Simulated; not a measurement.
# Layer-resolved density of states of O/Pb(110)

The density of states of O/Pb(110), projected onto the atoms of each layer (PBE, 3 × 5 k-points in the plane). Symbols along the top name the layers, the dashed line is the Fermi level. The brightest or darkest 1 % of values share one colour.

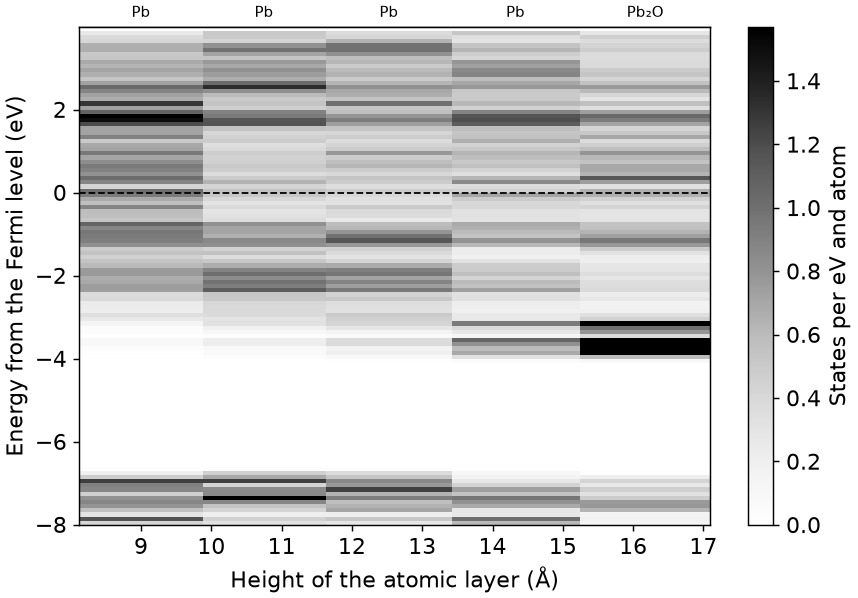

The filled Pb₂O states in this window gather around −3.5 eV: 49 % of them lie within 0.75 eV of it. Within 1 eV of the Fermi level the Pb layer at 9.0 Å has the most states, 0.81 per eV and atom, and the Pb layers at 10.8 and 12.5 Å the fewest, 0.48. There is one O atom to 34.7 Å² of surface. O sits on the upper face alone. The lower face is bare. Spin–orbit coupling is left out.

Values given without a source come from calculations.

Cost of the run (relaxation of atoms and DOS, PBE, Pb10O, 22 atoms, k-mesh 3×5×1, cutoff 420 eV): 7.3 min of wall time on 4 threads of Arm Neoverse V1, shared host.
